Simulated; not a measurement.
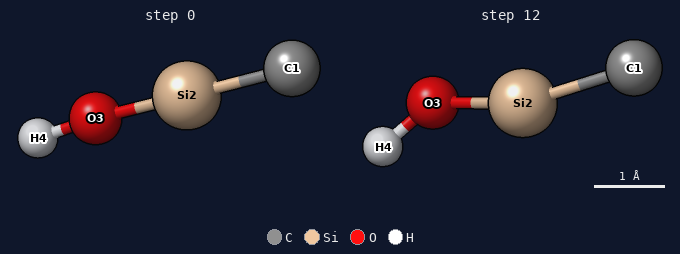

The structure of CHOSi (charge +1) before (left) and after (right) a relaxation, at one scale.

Style: ball-and-stick. Shown at a tilt.

These are results of RKS PBE0-D4/def2-TZVP, not measurements.

The input:
```yaml
crystal:
  periodic: [false, false, false]
  atoms:
    - {symbol: C, position_ang: [-1.425410, 1.251530, 1.337880]}
    - {symbol: Si, position_ang: [-0.347770, 0.297470, 0.332890]}
    - {symbol: O, position_ang: [0.587820, -0.541960, -0.535100]}
    - {symbol: H, position_ang: [1.185360, -1.007040, -1.135670]}
basis:
  gaussian: {orbitals: def2-TZVP}
total_charge: 1
hamiltonian: {xc: pbe0, dispersion: d4}
relax: {f_tol: 0.005, max_steps: 200}
```

Command:
```bash
dft run in.yaml --threads 2 --pin off --events-out ev --progress --plain --max-ram 4352MiB
```

> What changed between the two?

The atom that moves furthest after the best rigid fit is O3 (0.27 Å). Largest moves by element: O 0.27 Å, H 0.18 Å, Si 0.12 Å, C 0.03 Å. Among the contacts that change: C1–Si2 1.755 → 1.859 Å, Si2–O3 1.528 → 1.561 Å. Among the angles between lasting bonds that change: Si2–O3–H4 175.0° → 134.4°, C1–Si2–O3 179.6° → 162.5°. The energy falls by 3.90 kcal/mol in 11 accepted moves (12 points after the start). The largest force component goes from 1.4 to 0.0019 eV/Å. The line search rejected the trial step at point 7 of the run, counted from 0.

Run time: the PBE0-D4/def2-TZVP relaxation behind this (4 atoms in its input) took 35 s (wall time) on 2 threads of AMD EPYC 7B13. The host was shared with other jobs. The program was a development build.
